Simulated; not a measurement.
# SnO2 monolayer (1T): optical mode 3 Eg to Bg single part against strain, fitted and tested on a withheld row

System: SnO2 monolayer (1T), 1 Sn and 2 O in the cell. From the study “SnO2 monolayer (1T): modes against uniaxial strain along a, the zigzag direction, with the width clamped”.

Method: DFT PBE, scalar-relativistic, plane waves, PAW; PAW set soft_1. Settings shared by all rows: cutoff 420 eV, 9×9×1 k-mesh. The width is clamped, so the contraction across the strain that a free sheet shows is left out. These are harmonic frequencies at zero temperature: anharmonic shifts, linewidths and thermal expansion are left out. Spin-orbit coupling is left out, which can matter for the heavy elements here. The starting cell was built on a prototype and not taken from a measurement. Only the zone centre was solved, so an instability at another wavevector cannot show here. In a sheet the LO-TO splitting vanishes at the zone centre, so no such term is missing here.

Optical modes are counted from below at rest and tracked from member to member by their patterns, and modes that stay within 0.3 cm⁻¹ of each other stand once; the cell is clamped and the atoms are relaxed.

Computed values, one withheld:

```csv
strain (%),optical mode 3 Eg to Bg single part (cm⁻¹)
-3,440.47
-2,437.18
-1,433.67
0,429.94
1,426.02
2,421.97
3,417.84
4,413.66
5,?
```

**Question.** What optical mode 3 Eg to Bg single part should the row at strain = 5 % hold? Fit a suitable law to the other rows.

**Law.** A mode that keeps its pattern shifts smoothly with strain, linearly at first; a cubic holds the slope and its change. In symbols, ω = c0 + c1 x + c2 x² + c3 x³, x in %, with optical mode 3 Eg to Bg single part in cm⁻¹.

**Fit.** Least squares on 8 rows gives c0 = 429.93, c1 = -3.8315, c2 = -0.08632 and c3 = 0.0067929.

```csv
strain (%),computed,fit,computed − fit
-3,440.47,440.464,0.006
-2,437.18,437.193,-0.013
-1,433.67,433.668,0.002
0,429.94,429.930,0.010
1,426.02,426.019,0.001
2,421.97,421.976,-0.006
3,417.84,417.842,-0.002
4,413.66,413.658,0.002
```

At zero strain the mode shifts by -3.83 cm⁻¹, or -0.891 %, for each percent of strain.

**Prediction.** At strain = 5 % the law predicts 409.464 cm⁻¹. The computed value is 409.47 cm⁻¹, within one unit of its last digit of the prediction. The row lies beyond the fitted rows, so this is an extrapolation. The miss is of the size of the rounding of the printed values.

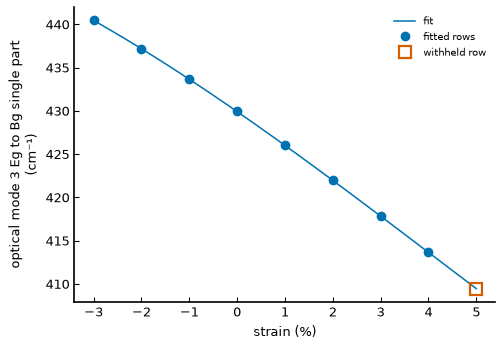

The rows, the fitted law and the withheld row.

Measured cost of this study's runs, whether or not they are used above (PBE, SnO2, 3 atoms, k-mesh 9×9×1, cutoff 420 eV), all on 4 threads of Arm Neoverse V2, shared host:

| run | runs | wall time |
| --- | --- | --- |
| cell relaxation | 3 | 2.6 to 8.3 s each |
| DFPT phonons | 9 | 18 to 32 s each |
| relaxation of atoms | 8 | 6.9 to 10 s each |

[Logs are printed without paths, hosts, clocks, repeated set-up lines and the standing remarks that a program may print on its own settings, such as how far it seeks lower states.]

[Hosts, paths, dates, database ids (printed as entryN), source tags and the programs' standing remarks are cut or masked in the printed files.]
